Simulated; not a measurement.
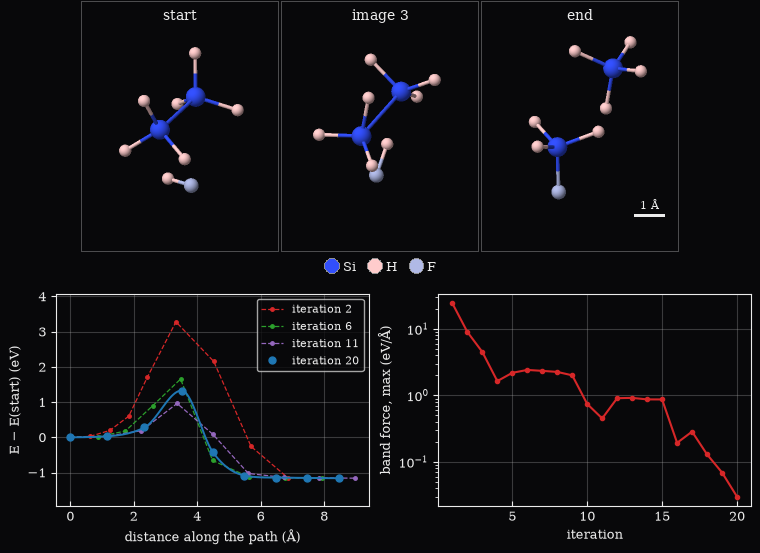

NEB run on Si2H7F, made up at the start of Si₂H₆ and HF. Images are numbered from 0 (start) to 8 (end). The plot follows the band through its iterations. A ball-and-stick model, seen from a free direction.

All numbers below come from RKS PBE-D4/6-31G*. Set-up: 7 movable images; climbing image; force threshold 0.05 eV/Å; iteration limit 60; starting path through a guess of the saddle point.

### How did the profile develop, and is the result final?

The result is final at these settings. The band converged in 20 iterations. The largest component of the band force went from 24 to 0.03 eV/Å. The climbing image converged on the top of the path. Its vibrational analysis gives one imaginary mode (907i cm⁻¹), as a transition state must have. The first iteration put the highest image at 10.27 eV. Forward barrier 1.33 eV, backward barrier 2.49 eV, with image 3 at the top; the reaction energy is −1.16 eV.

Limits of the set-up: the start holds two separate molecules, 2.6 Å apart at their closest, whose relative position is a soft coordinate.

Cost: 4 min on 1 thread of Arm Neoverse V2, with other jobs on the host, peak memory 0.12 GiB.
